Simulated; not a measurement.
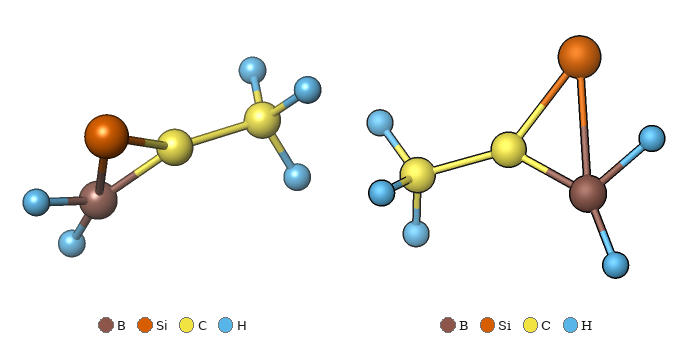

The picture comes from a calculation with the program.

Both panels show the same species.

Describe the molecule.

The molecule is C2H5BSi. Coordination, clear cases only: 1 C tetrahedral.

Timing: the run behind this (9 atoms in its input) needed 9 s of wall time on 2 threads of Arm Neoverse V2. The host was shared, and the program was a development build.
